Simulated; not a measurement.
## Blue phosphorene bilayer (AA') in a perpendicular field

What dipole does a perpendicular field induce in the blue phosphorene bilayer (AA'), and does the gap follow? A positive field points along +c.

Calculated with an electronic-structure code; plane-wave DFT, PBE-D3(BJ), built-in PAW.

**1. The structure**

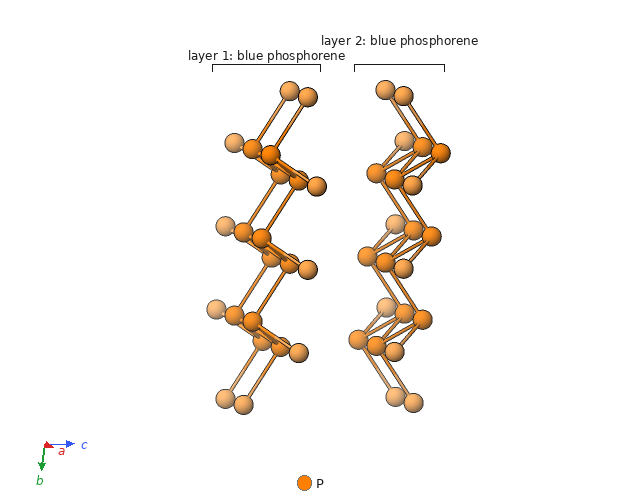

The cell as given, from the side, with the c axis across the page (phosphorus orange). 2×3×1 cells are drawn. Some periodic images of atoms are drawn too.

The cell holds 4 atoms: 4 P. Cell: a = 3.280 Å, b = 3.280 Å, c = 42.380 Å, α = 90.0°, β = 90.0°, γ = 120.0°. Regions: layer 1: blue phosphorene, 2 atoms (2 P); layer 2: blue phosphorene, 2 atoms (2 P). Vacuum lies along c.

**2. Relaxation**

The starting cell is a guess, so the in-plane lattice and the atoms are relaxed first, with the slab cut off from its images along the normal.

The input, input.yaml:

```yaml
crystal:
  lattice:
    - [3.28, 0.0, 0.0]
    - [-1.64, 2.8405633244, 0.0]
    - [0.0, 0.0, 42.3799999985]
  atoms:
    - { symbol: P, position: [0.6666666667, 0.3333333333, 0.4329872582] }
    - { symbol: P, position: [0.3333333333, 0.6666666667, 0.4622463426] }
    - { symbol: P, position: [0.3333333333, 0.6666666667, 0.5377536574] }
    - { symbol: P, position: [0.6666666667, 0.3333333333, 0.5670127418] }
  periodic: [true, true, false]
kpoints:
  mp_grid: { grid: [12, 12, 1] }
hamiltonian:
  xc: pbe
  dispersion: d3bj
scf:
  occupations: { method: fermi_dirac, width: 0.05 }
  convergence: { dr2_threshold: 1.0e-09 }
relax:
  f_tol: 0.004
  max_steps: 90
  cell: {}
output:
  write_potential: true
  write_density: true
  volumetric_format: npy
```

The run is started by

```sh
$ dft run input.yaml --threads 2 --pin off --max-ram 3072MiB --backend cpu --events-out ev --progress --plain --runs-dir out
```

Numbers of over 12 decimals in the logs are rounded to 6 here.

The program printed:

```text
Warning: relax.cell: scf.convergence.dr2_threshold = 1e-9 eV is looser than the 1.62692628179e-10 eV advised for a relaxation that steers and ends on the stress (1e-10 eV for each atom of the cell: 4, times the square of relax.cell.stress_2d_tol = 0.05 N/m over 15.7 Å (the atoms' height at the walk's start and 5 Å past either face), 3.189e-2 GPa, over a crystal's default 0.05). What an SCF threshold leaves in a stress goes as its square root, and in the free energy as the threshold itself, and one threshold admits the most on a small cell: [figures from the program's tests cut] Set scf.convergence.dr2_threshold to 1.62692628179e-10 eV or tighter. [rest of the remark cut]
Engine: dft, aarch64-unknown-linux-gnu
Pseudopotentials: kind: paw
Pseudopotential: P, paw, valence charge 5, recommended cutoff 420 eV (normal), P.paw
Functional definition: PBE
  parameter kappa = 0.804
  parameter beta = 0.066725
  exchange = pbe_x(kappa = kappa, mu = beta*pi^2/3)
  correlation = pbe_c(beta = beta)
Crystal: 4 atoms, lattice volume = 394.856 Å³
Basis set: ecut = 420 eV, 7881 PW (Γ), exchange–correlation on 48×48×576 points (8 copies of the dense FFT grid, shifted against one another)
Bands: 14, of which v1, the nominal top of the filled ones, is band 10 counted from 1 (9 counted from 0)
Symmetry: 12 space group operations
Space group: P-6m2 (ITA 187), of the structure as read, at distance tolerance 7.3e-5 Å
k-points: 19 of 144 (time reversal used)
Non-local potential: P, projectors of the file, l = 0: 2, l = 1: 2, l = 2: 2
PAW form: soft (Blöchl's): semilocal exchange-correlation on the pseudo side does not see the compensation charge
PAW one-centre angular grid: P, 110 points (default); XC on 64 Gauss nodes
Initial density: superposition of atomic densities (neutral atoms: chi_scale 0, normalization atom), corrected by the library's trained network
Initial wavefunctions: pseudopotential atomic-orbital guess
Functional: x = pbe(κ = 0.804, μ = 0.219515), c = pbe(β = 0.066725)
SCF iter   1: F=—  HF=-3023.463046 eV  |F-HF|=—  |Δ(HF+E_count)|=         —  Δρ=1.33e-3  dr2=5.68e-2  ethr=1.77e-3  ⟨swp⟩=13.1  Hψ=2867  notcnv=0
preconditioner: auto → Resta (q_TF=auto, 1.660 Å⁻¹)  ε∞=1.9  [insulator: Δε(μ)=0.741 eV  Ē_g=8.738 eV  σ=0.050 eV  W_gap=1.00  n_scr=22 (ndim 8)  ℏωp=8.4 eV  f_vac=0.760  D(μ)=0.00/eV (n_scr^D=0)  ε∞_Penn≈1.9  vacuum switching on, ρ_ref=5.5e-3 e/Å³]
SCF iter   2: F=—  HF=-3023.463431 eV  |F-HF|=—  |Δ(HF+E_count)|=   3.85e-4  Δρ=1.69e-3  dr2=5.72e-2  ethr=2.84e-4  ⟨swp⟩=4.3  Hψ=724  notcnv=0
SCF iter   3: F=—  HF=-3023.456243 eV  |F-HF|=—  |Δ(HF+E_count)|=   7.19e-3  Δρ=5.70e-4  dr2=2.73e-3  ethr=2.84e-4  ⟨swp⟩=2.6  Hψ=455  notcnv=0
SCF iter   4: F=—  HF=-3023.456460 eV  |F-HF|=—  |Δ(HF+E_count)|=   2.17e-4  Δρ=1.56e-4  dr2=9.97e-5  ethr=1.36e-5  ⟨swp⟩=3.2  Hψ=575  notcnv=0
SCF iter   5: F=—  HF=-3023.456515 eV  |F-HF|=—  |Δ(HF+E_count)|=   5.41e-5  Δρ=3.82e-5  dr2=8.85e-6  ethr=4.99e-7  ⟨swp⟩=2.9  Hψ=544  notcnv=0
SCF iter   6: F=—  HF=-3023.456516 eV  |F-HF|=—  |Δ(HF+E_count)|=   1.56e-6  Δρ=8.59e-6  dr2=2.28e-7  ethr=4.42e-8  ⟨swp⟩=3.2  Hψ=597  notcnv=0
SCF iter   7: F=—  HF=-3023.456527 eV  |F-HF|=—  |Δ(HF+E_count)|=   1.07e-5  Δρ=1.39e-6  dr2=9.06e-9  ethr=1.14e-9  ⟨swp⟩=3.1  Hψ=573  notcnv=0
SCF iter   8: F=-3023.456527 eV  HF=-3023.456527 eV  |F-HF|=8.37e-10  |Δ(HF+E_count)|=   2.69e-8  Δρ=3.19e-7  dr2=4.07e-10  ethr=5.00e-12  ⟨swp⟩=12.7  Hψ=2398  notcnv=0
SCF 1 converged in 8 iterations: F = -3023.456527 eV  dr2 = 4.07e-10
  greatest PAW one-centre occupation: 0.821 electrons in one spin orbital (limit 2), on the P atom at site 2 (counted from 0), in its partial waves of l = 0
relax step   1: F+E_penalty+E_count = -3023.45652683 eV  Δ(F+E_penalty+E_count) = +0.000e0 eV  max|allowed force component| = 4.383e-1 eV/Å  Δτ_max = 0.0000 Å  P = -1.377 N/m  Ω = 394.856 Å³  fix = [c, alpha, beta]  reactions: c -0.000 N/m  (8 SCF iters, accepted)
Crystal: 4 atoms, lattice volume = 392.515 Å³
Basis set: ecut = 420 eV, 7797 PW (Γ), exchange–correlation on 48×48×576 points (8 copies of the dense FFT grid, shifted against one another)
Initial density: handed on by an earlier stage of this run
Initial wavefunctions: those handed on with the density
iter 1 solved again at ethr=4.97e-4 eV; its pass at ethr=3.10e-3 eV (dr2=9.93e-2 eV) is discarded
SCF iter   1: F=—  HF=-3023.580025 eV  |F-HF|=—  |Δ(HF+E_count)|=         —  Δρ=6.90e-3  dr2=9.98e-2  ethr=4.97e-4  ⟨swp⟩=1.8  Hψ=3283  notcnv=0
preconditioner: auto → Resta (q_TF=auto, 1.661 Å⁻¹)  ε∞=1.9  [insulator: Δε(μ)=1.211 eV  Ē_g=8.791 eV  σ=0.050 eV  W_gap=1.00  n_scr=22 (ndim 8)  ℏωp=8.4 eV  f_vac=0.745  D(μ)=0.00/eV (n_scr^D=0)  ε∞_Penn≈1.9  vacuum switching on, ρ_ref=5.6e-3 e/Å³]
SCF iter   2: F=—  HF=-3023.577033 eV  |F-HF|=—  |Δ(HF+E_count)|=   2.99e-3  Δρ=3.47e-3  dr2=3.08e-2  ethr=4.97e-4  ⟨swp⟩=2.6  Hψ=418  notcnv=0
SCF iter   3: F=—  HF=-3023.585668 eV  |F-HF|=—  |Δ(HF+E_count)|=   8.63e-3  Δρ=1.79e-3  dr2=6.53e-2  ethr=1.54e-4  ⟨swp⟩=3.5  Hψ=614  notcnv=0
SCF iter   4: F=—  HF=-3023.577902 eV  |F-HF|=—  |Δ(HF+E_count)|=   7.77e-3  Δρ=2.55e-4  dr2=4.64e-4  ethr=1.54e-4  ⟨swp⟩=2.9  Hψ=473  notcnv=0
SCF iter   5: F=—  HF=-3023.577954 eV  |F-HF|=—  |Δ(HF+E_count)|=   5.26e-5  Δρ=6.40e-5  dr2=1.32e-4  ethr=2.32e-6  ⟨swp⟩=3.1  Hψ=583  notcnv=0
SCF iter   6: F=—  HF=-3023.577938 eV  |F-HF|=—  |Δ(HF+E_count)|=   1.67e-5  Δρ=2.55e-5  dr2=1.76e-5  ethr=6.60e-7  ⟨swp⟩=2.2  Hψ=384  notcnv=0
SCF iter   7: F=—  HF=-3023.577939 eV  |F-HF|=—  |Δ(HF+E_count)|=   1.52e-6  Δρ=3.98e-6  dr2=7.54e-8  ethr=8.81e-8  ⟨swp⟩=3.1  Hψ=527  notcnv=0
SCF iter   8: F=—  HF=-3023.577946 eV  |F-HF|=—  |Δ(HF+E_count)|=   7.15e-6  Δρ=1.37e-6  dr2=2.57e-8  ethr=3.77e-10  ⟨swp⟩=3.3  Hψ=636  notcnv=0
SCF iter   9: F=—  HF=-3023.577946 eV  |F-HF|=—  |Δ(HF+E_count)|=   3.56e-9  Δρ=3.43e-7  dr2=1.01e-9  ethr=1.28e-10  ⟨swp⟩=2.5  Hψ=479  notcnv=0
SCF iter  10: F=-3023.577946 eV  HF=-3023.577946 eV  |F-HF|=3.82e-11  |Δ(HF+E_count)|=  7.82e-11  Δρ=6.53e-8  dr2=2.10e-11  ethr=5.00e-12  ⟨swp⟩=11.3  Hψ=2149  notcnv=0
SCF 2 converged in 10 iterations: F = -3023.577946 eV  dr2 = 2.10e-11
  greatest PAW one-centre occupation: 0.819 electrons in one spin orbital (limit 2), on the P atom at site 2 (counted from 0), in its partial waves of l = 0
[...]
SCF iter   6: F=—  HF=-3023.562146 eV  |F-HF|=—  |Δ(HF+E_count)|=   6.31e-6  Δρ=1.41e-5  dr2=1.49e-6  ethr=8.28e-8  ⟨swp⟩=3.1  Hψ=598  notcnv=0
SCF iter   7: F=—  HF=-3023.562155 eV  |F-HF|=—  |Δ(HF+E_count)|=   8.88e-6  Δρ=2.91e-6  dr2=4.04e-8  ethr=7.45e-9  ⟨swp⟩=2.8  Hψ=492  notcnv=0
SCF iter   8: F=—  HF=-3023.562155 eV  |F-HF|=—  |Δ(HF+E_count)|=   2.61e-8  Δρ=6.57e-7  dr2=2.30e-9  ethr=2.02e-10  ⟨swp⟩=3.5  Hψ=614  notcnv=0
SCF iter   9: F=-3023.562155 eV  HF=-3023.562155 eV  |F-HF|=5.05e-11  |Δ(HF+E_count)|=  8.11e-10  Δρ=1.37e-7  dr2=1.08e-10  ethr=5.00e-12  ⟨swp⟩=11.7  Hψ=2192  notcnv=0
SCF 3 converged in 9 iterations: F = -3023.562155 eV  dr2 = 1.08e-10
  greatest PAW one-centre occupation: 0.820 electrons in one spin orbital (limit 2), on the P atom at site 2 (counted from 0), in its partial waves of l = 0
relax step   3: F+E_penalty+E_count = -3023.56215493 eV  Δ(F+E_penalty+E_count) = +1.579e-2 eV  max|allowed force component| = 6.610e-1 eV/Å  Δτ_max = 0.1594 Å  P = +1.263 N/m  Ω = 379.193 Å³  energy of the carried Pulay correction = +4.210e-4 eV  fix = [c, alpha, beta]  (9 SCF iters, rejected (line search))
[...]
relax step   4: F+E_penalty+E_count = -3023.59454397 eV  Δ(F+E_penalty+E_count) = -1.660e-2 eV  max|allowed force component| = 1.061e-1 eV/Å  Δτ_max = 0.0779 Å  P = -0.232 N/m  Ω = 388.386 Å³  energy of the carried Pulay correction = +1.719e-4 eV  fix = [c, alpha, beta]  reactions: c -0.000 N/m  (8 SCF iters, accepted)
[...]
relax step   5: F+E_penalty+E_count = -3023.59996936 eV  Δ(F+E_penalty+E_count) = -5.425e-3 eV  max|allowed force component| = 1.312e-2 eV/Å  Δτ_max = 0.0791 Å  P = -0.050 N/m  Ω = 387.963 Å³  energy of the carried Pulay correction = +1.832e-4 eV  fix = [c, alpha, beta]  reactions: c -0.000 N/m  (9 SCF iters, accepted)
[...]
relax step   6: F+E_penalty+E_count = -3023.60015502 eV  Δ(F+E_penalty+E_count) = -1.857e-4 eV  max|allowed force component| = 7.537e-3 eV/Å  Δτ_max = 0.0175 Å  P = +0.089 N/m  Ω = 387.263 Å³  energy of the carried Pulay correction = +2.020e-4 eV  fix = [c, alpha, beta]  reactions: c +0.000 N/m  (7 SCF iters, accepted)
[...]
relax step   7: F+E_penalty+E_count = -3023.60017892 eV  Δ(F+E_penalty+E_count) = -2.390e-5 eV  max|allowed force component| = 1.494e-3 eV/Å  Δτ_max = 0.0029 Å  P = -0.016 N/m  Ω = 387.766 Å³  energy of the carried Pulay correction = +1.885e-4 eV  fix = [c, alpha, beta]  reactions: c -0.000 N/m  (7 SCF iters, accepted)
Initial wavefunctions: pseudopotential atomic-orbital guess (no wavefunctions were taken with the density)
iter 1 solved again at ethr=7.18e-7 eV; its pass at ethr=3.10e-3 eV (dr2=1.44e-4 eV) is discarded
SCF iter   1: F=—  HF=-3023.600011 eV  |F-HF|=—  |Δ(HF+E_count)|=         —  Δρ=5.84e-6  dr2=1.36e-8  ethr=7.18e-7  ⟨swp⟩=5.3  Hψ=4249  notcnv=0
eigensolver tolerance schedule: the retry pair's looser diagonalisation over-reported the residual by 10583.16 of it (diagonalisation noise at an unbounded share of the residual, at the tolerance the schedule requests for it); recorded, not acted on — ethr = c·dr2/N_el stays at c = 1.0e-1
preconditioner: auto → Resta (q_TF=auto, 1.665 Å⁻¹)  ε∞=1.9  [insulator: Δε(μ)=1.522 eV  Ē_g=8.817 eV  σ=0.050 eV  W_gap=1.00  n_scr=22 (ndim 8)  ℏωp=8.4 eV  f_vac=0.739  D(μ)=0.00/eV (n_scr^D=0)  ε∞_Penn≈1.9  vacuum switching on, ρ_ref=5.6e-3 e/Å³]
SCF iter   2: F=—  HF=-3023.600022 eV  |F-HF|=—  |Δ(HF+E_count)|=   1.13e-5  Δρ=3.00e-6  dr2=3.65e-9  ethr=6.78e-11  ⟨swp⟩=5.6  Hψ=1047  notcnv=0
SCF iter   3: F=—  HF=-3023.600022 eV  |F-HF|=—  |Δ(HF+E_count)|=   3.36e-8  Δρ=7.94e-7  dr2=2.41e-9  ethr=5.00e-12  ⟨swp⟩=15.3  Hψ=2615  notcnv=0
SCF iter   4: F=—  HF=-3023.600022 eV  |F-HF|=—  |Δ(HF+E_count)|=   2.12e-9  Δρ=2.97e-7  dr2=1.80e-9  ethr=1.21e-11  ⟨swp⟩=2.2  Hψ=371  notcnv=0
SCF iter   5: F=-3023.600022 eV  HF=-3023.600022 eV  |F-HF|=1.58e-10  |Δ(HF+E_count)|=  8.82e-11  Δρ=1.23e-7  dr2=2.26e-10  ethr=5.00e-12  ⟨swp⟩=7.9  Hψ=1844  notcnv=0
SCF 8 converged in 5 iterations: F = -3023.600022 eV  dr2 = 2.26e-10
relax step   8: F+E_penalty+E_count = -3023.60002202 eV  Δ(F+E_penalty+E_count) = +1.569e-4 eV  max|allowed force component| = 1.543e-3 eV/Å  Δτ_max = 0.0000 Å  P = -0.022 N/m  Ω = 387.766 Å³  fix = [c, alpha, beta]  reactions: c -0.000 N/m  stress off target by 2.20e-2 N/m on what of the cell is left free  SCF on the basis re-selected at this cell (its energy is not comparable with the rows above)  (5 SCF iters)
basis re-selected at this cell: Δ(F+E_penalty+E_count) = +1.569e-4 eV, ΔP = -0.006 N/m vs the last step (what re-selecting the basis moved, of the pressure what is left beyond the Pulay correction that the steps carried, after the strain that the cell walked since its last selection, with what the two solves' SCF thresholds leave and, on support functions, any second-order correction that the steps lacked; it is no m [...]
WARN: The output density's exchange-correlation potential varies sharply where the density is thin. Do not read a vacuum level from v_tot or v_xc, or from such a field of the output density. On a cell that repeats whose density bears no net charge and no dipole along the vacuum's axis use v_es (v_loc + v_h of the components); under efield.dipole_correction with no amplitude use v_es + v_field, which holds any externa [...]
SCF converged after 5 iterations
Free energy (F): -3023.600022 eV
Harris-Foulkes:  -3023.600022 eV  (|F-HF|=1.58e-10)
Internal energy: -3023.600022 eV  (E = F + TS)
E sigma→0 (E₀):  -3023.600022 eV
Entropy (-TS):   -0.000000 eV (-0.000 meV/atom)
Fermi energy:    -5.093338 eV
--- Per-component energies (eV) ---
  E_band       = -228.135648
  E_kinetic    = 278.726860
  E_local      = -29977.321782  (includes V_loc(G=0)·N_el)
  E_nonlocal   = 136.111422
  E_hartree    = 14802.618032
  E_xc         = -244.264356
  E_vxc        = -240.707618  (∫ρ·V_xc dr)
  E_paw        = -2277.387548  (= ΣΔE_a)
  E_vpaw       = -30.179618  (= ΣTr[D̂ρ^β])
  E_aug_tail   = 0.000013  (compensation charges beyond the density's cutoff)
  E_ewald      = 14258.908364
  E_disp       = -0.991028  (pairwise vdW)
  E_smearing   = -0.000000  (= −TS)
  E_closure    = -0.000000  (closes the sum)
  Σ components = -3023.600022   (vs F -3023.600022, Δ=0.00e0)
--- Forces (eV/Å), atoms counted from 1 ---
  atom   1  P      0.00000000    -0.00000000    -0.00154328
  atom   2  P      0.00000000     0.00000000     0.00102735
  atom   3  P      0.00000000     0.00000000    -0.00102735
  atom   4  P      0.00000000    -0.00000000     0.00154328
  max |Σ_I F_I| component: 1.48e-16 eV/Å
--- 2D stress c σ (N/m, compression-positive) ---
       -0.022023      -0.000000       0.000000
        0.000000      -0.022023       0.000000
        0.000000       0.000000       0.000000
  P = ½ c Tr σ = -0.0220 N/m
--- Band table (eV; the first three rows and the last of 19) ---
  k-point 0: bands = [... 6 lower, -6.2054, -6.1952, -6.1952, -6.1744, -2.1870, -2.1870, -2.1783, -2.1574]
  k-point 1: bands = [... 6 lower, -7.0137, -6.4637, -6.4530, -6.1126, -2.5016, -2.4552, -1.8624, -1.8284]
  k-point 2: bands = [... 6 lower, -7.0180, -7.0066, -6.8242, -5.9697, -3.2116, -3.1276, -1.2227, -1.1697]
  k-point 18: bands = [... 6 lower, -8.1776, -7.9569, -7.8867, -7.6976, -4.2252, -3.9233, -1.0335, -0.9544]
  the weakly bound empty levels are not read free of the cell's end (no_gap_told)
--- Relaxed structure (7 steps of the walk, 6 accepted, 1 SCFs on fresh bases) ---
  F+E_penalty+E_count = -3023.60002202 eV   max|allowed force component| = 1.543e-3 eV/Å   (the final SCF, on the basis selected at the relaxed cell)
  cell:  # Å, volume = 387.7663 Å³
    - [3.250418, 0, 0.0]
    - [-1.625209, 2.814945, 0.0]
    - [0.0, 0.0, 42.3799999985]
  atoms:
    - { symbol: P, position: [0.666667, 0.333333, 0.424344] }
    - { symbol: P, position: [0.333333, 0.666667, 0.453750] }
    - { symbol: P, position: [0.333333, 0.666667, 0.546250] }
    - { symbol: P, position: [0.666667, 0.333333, 0.575656] }
```

It took 69 s on 2 threads of Arm Neoverse N1, shared host; peak memory 0.51 GiB; 2.3 min of CPU time.

Relaxation path:

```
step  energy less that of the first step (eV)  largest force component (eV/Å)  volume (Å³)
   1                                   0.0000                          0.4383       394.86
   2                                  -0.1214                          0.1010       392.51
   3                                  -0.1056                          0.6610       379.19
   4                                  -0.1380                          0.1061       388.39
   5                                  -0.1434                          0.0131       387.96
   6                                  -0.1436                          0.0075       387.26
   7                                  -0.1437                          0.0015       387.77
  8*                                  -0.1435                          0.0015       387.77
```

Relaxation steps marked * repeat the geometry before them on a plane-wave basis chosen anew for their cell, so energy and pressure can jump there. Relaxation step 3 was tried and not accepted.

The run keeps the 12 symmetry operations that it works with, so distortions that break them were not tested.

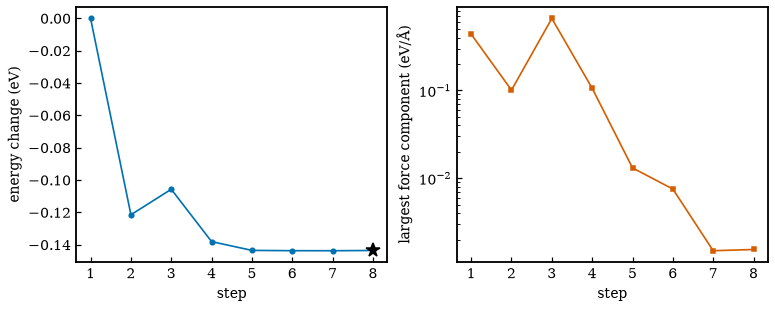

Energy and largest force along the relaxation. Stars mark steps on a basis chosen anew.

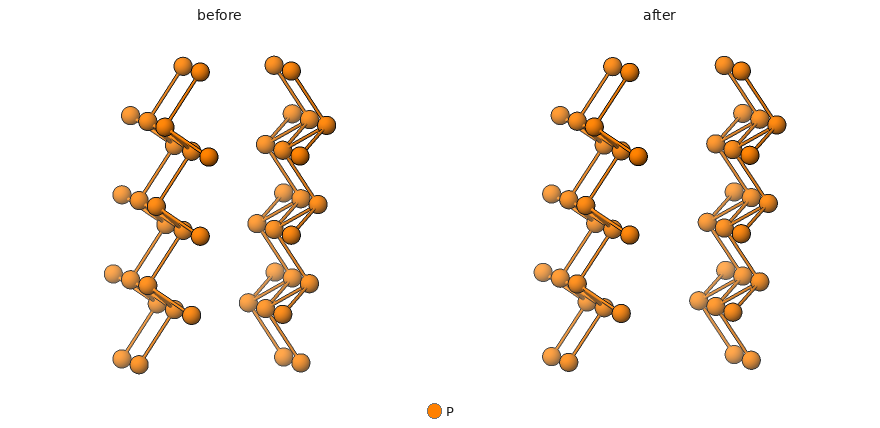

The structure before and after the relaxation, drawn at the same scale.

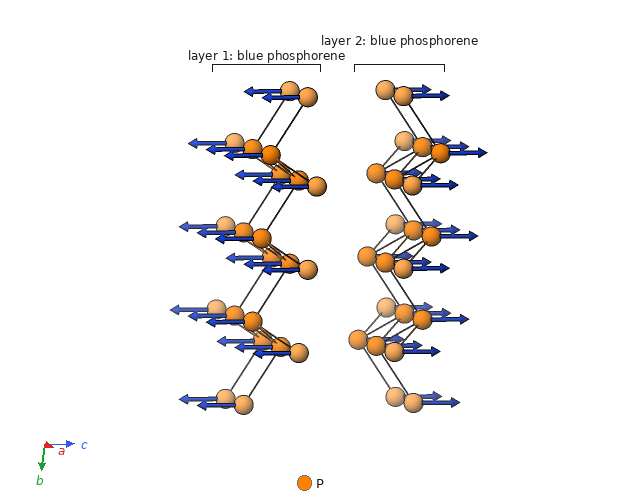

Displacements in the relaxation, exaggerated, measured against the changing cell; the longest in the cell stands for 0.37 Å. 2×3×1 cells are drawn. Some periodic images of atoms are drawn too.

```csv
cell as run,before,after,change
a (Å),3.280,3.250,-0.9 %
b (Å),3.280,3.250,-0.9 %
```

The atoms that moved most (Å, along periodic axes as changes of fractional coordinates times the final cell, across vacuum about the mean position):

```csv
atom,dx,dy,dz,length
P4,0.000,0.000,0.366,0.366
P1,0.000,0.000,-0.366,0.366
P2,0.000,0.000,-0.360,0.360
P3,0.000,0.000,0.360,0.360
```

The relaxed structure:

```xyz
4
Lattice="3.2504 0.0000 0.0000 -1.6252 2.8149 0.0000 0.0000 0.0000 42.3800" Properties=species:S:1:pos:R:3
P     1.6252    0.9383   17.9837
P     0.0000    1.8766   19.2299
P     0.0000    1.8766   23.1501
P     1.6252    0.9383   24.3963
```

The lattice constant a goes from 3.280 to 3.250 Å.

(Part 1 of 2 ends here.)

[Logs are printed without paths, hosts, clocks, repeated set-up lines and the standing remarks that a program may print on its own settings, such as how far it seeks lower states.]

[Hosts, paths, dates, database ids (printed as entryN), source tags and the programs' standing remarks are cut or masked in the printed files.]

[Maps of the electrostatic potential energy from the program leave out the sawtooth potential of an applied field or a dipole correction, so their vacuum need not be flat; planar profiles and work functions include it.]
